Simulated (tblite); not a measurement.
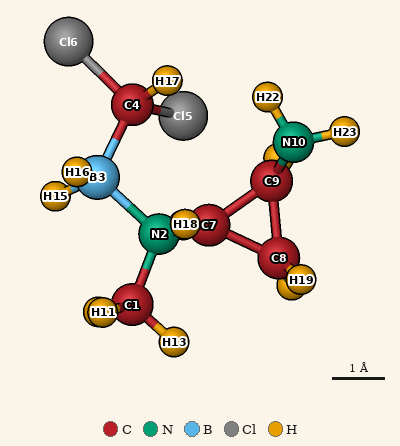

**Figure 1.** The structure (ball-and-stick view, seen at a tilt; atoms are numbered from 1 in the order of the input).

# Frequency calculation, with input and output: C5H13BCl2N2

- system: C5H13BCl2N2
- method: GFN2-xTB harmonic vibrations, gas phase (tblite 0.8.0)

It belongs to a series of runs on one base structure; here: H on B replaced by CHCl2.

Input file:
```
{"job": {"kind": "ir", "xc": "GFN2-xTB", "basis": "xTB"}, "charge": 0, "multiplicity": 1}
C      0.824626    -1.862785    -1.163095
N      0.577684    -0.735804    -0.260303
B      1.843995     0.283854    -0.206828
C      1.643033     1.180562     1.152012
Cl     1.267071     0.152197     2.584147
Cl     3.105185     2.116908     1.530561
C     -0.678544    -0.092154    -0.593250
C     -1.978745    -0.776252    -0.279434
C     -1.576404     0.461558     0.473730
N     -2.269042     1.674365     0.154811
H      0.980843    -1.478126    -2.168947
H      1.723003    -2.389064    -0.852227
H     -0.020510    -2.552596    -1.170164
H      0.514063    -1.083912     0.700013
H      2.819474    -0.384613    -0.128278
H      1.806715     0.982012    -1.163758
H      0.832078     1.910240     1.118656
H     -0.622128     0.467581    -1.517271
H     -2.777490    -0.688397    -0.997644
H     -1.955018    -1.716588     0.250489
H     -1.256282     0.311391     1.506351
H     -1.689024     2.485381     0.340126
H     -3.119336     1.761227     0.700381
```

The first line tells a small driver script what to run in tblite; the rest is the geometry in Å.

Launched with:
```bash
OMP_NUM_THREADS=1 python <driver script> task.json out
```

What the program printed:
```
mode    cm-1     km/mol
  1      41.3      2.04
  2      54.5      0.79
  3      82.5      3.88
  4     119.7      9.66
  5     148.8      8.52
  6     191.8     24.00
  7     203.7     10.00
  8     214.7      5.81
  9     222.0      8.67
 10     276.6      0.47
 11     288.6      2.05
 12     343.5      2.68
 13     353.8      4.06
 14     417.9      6.24
 15     444.6      1.81
 16     485.8      1.82
 17     588.7      2.06
 18     684.7      2.59
 19     733.2     17.90
 20     841.4     25.81
 21     857.6      3.58
 22     859.4      5.41
 23     882.2    100.82
 24     893.5     67.12
 25     928.4      5.94
 26     977.5      3.27
 27    1006.9     12.37
 28    1029.7      3.19
 29    1052.5      8.67
 30    1059.7      6.29
 31    1076.8     11.79
 32    1091.2     12.83
 33    1102.0    178.88
 34    1126.2     48.86
 35    1161.0     21.90
 36    1169.9     15.16
 37    1186.7     74.53
 38    1191.8     41.81
 39    1197.9     39.92
 40    1211.3     24.11
 41    1226.7     38.19
 42    1242.4      3.83
 43    1269.5     21.38
 44    1342.4     81.13
 45    1398.1      1.84
 46    1410.9      1.83
 47    1462.1     21.94
 48    1468.7      4.80
 49    1480.8     15.49
 50    1552.5     27.64
 51    2518.2    101.59
 52    2521.8    134.03
 53    2930.3     52.27
 54    2939.7      6.66
 55    3000.4     27.91
 56    3043.3      8.49
 57    3056.3      8.05
 58    3072.9      4.08
 59    3091.0     19.41
 60    3124.4     14.09
 61    3230.8     26.96
 62    3392.3      5.72
 63    3417.9      3.10
```

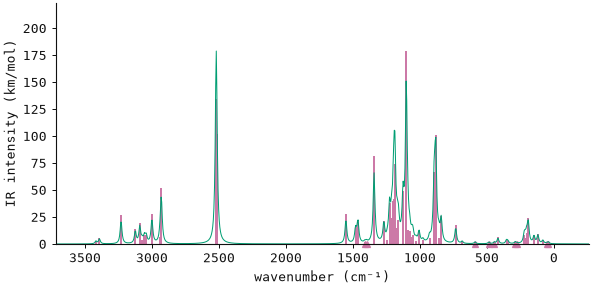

**Figure 2.** Harmonic infrared spectrum, unscaled: sticks (degenerate modes added up, dark ones marked on the axis) with a Lorentzian envelope of 16 cm⁻¹ full width, scaled to the tallest stick. 63 modes from 41 to 3418 cm⁻¹, none imaginary. The strongest line is at 1102 cm⁻¹ (179 km/mol).

Summary:

| quantity | value |
| --- | --- |
| outcome | converged |
| total energy | −911.5196 eV |
| zero-point energy | 115.7860 kcal/mol |
| hardware | 1 CPU thread, shared host |
| wall time | 1.4 s |
| peak memory | 0.18 GiB |

Hardware: one thread of Arm Neoverse V1. The machine was shared with other jobs.
